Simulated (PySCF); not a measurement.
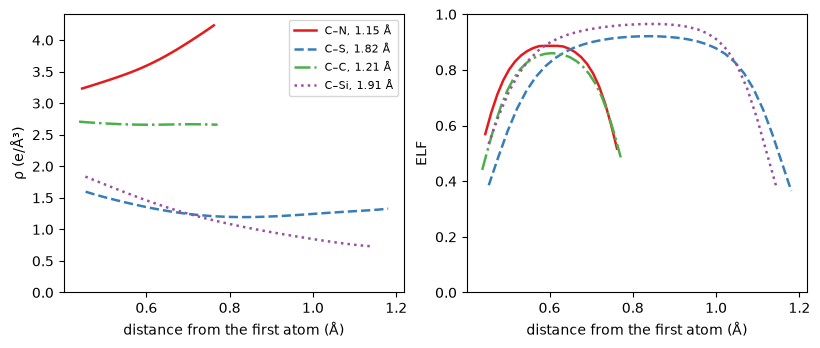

Figure 1: C₅H₇NSSi. Electron density and ELF along straight lines between neighbouring atoms. The curves leave out the atomic cores.

Geometry: GFN2-xTB.

Theory: PBE0/def2-SVPD, SCF density, gas phase in PySCF.

The calculation's input:

```
{"job": {"kind": "uv", "xc": "PBE0", "basis": "def2-SVPD", "nstates": 8, "ntriplets": 3}, "charge": 0, "multiplicity": 1}
C     -3.368122     0.136010     0.907464
S     -2.380367    -0.280118    -0.558970
Si    -0.423468     0.116208     0.212924
C      0.751949    -0.283450    -1.238412
C      2.106827    -0.059219    -0.855498
C      3.240411     0.145935    -0.487502
C      4.523723     0.367342    -0.097815
N      5.607725     0.555955     0.237326
H     -3.208825     1.176672     1.170147
H     -4.407688    -0.025889     0.643246
H     -3.088923    -0.512320     1.731570
H     -0.328525     1.522130     0.600572
H     -0.165687    -0.755751     1.356861
H      0.508545     0.344042    -2.098659
H      0.628010    -1.324457    -1.545164
```

Run with:

```sh
OMP_NUM_THREADS=1 python probes_run.py task.json out
```

Q: What kind of bonding do the profiles show?

A: C–N (1.15 Å): the density is about 3.5 e/Å³ at the midpoint; the ELF peaks at about 0.90 between the atoms (a multiple bond).
C–S (1.82 Å): ρ at the midpoint is about 1.2 e/Å³; the ELF peaks at about 0.90 between the atoms, as expected for localised, covalent bonding.
C–C (1.21 Å): ρ at the midpoint is about 2.7 e/Å³; the ELF peaks at about 0.85 between the atoms (a multiple bond).
C–Si (1.91 Å): ρ is about 0.89 e/Å³ halfway; the ELF peaks at about 0.95 between the atoms (a covalent bond).

Timing: the TDDFT PBE0/def2-SVPD run behind this (15 atoms in its input) needed 91 s on one thread of Arm Neoverse N1, with a peak memory of 0.91 GiB. The host was shared with other jobs.
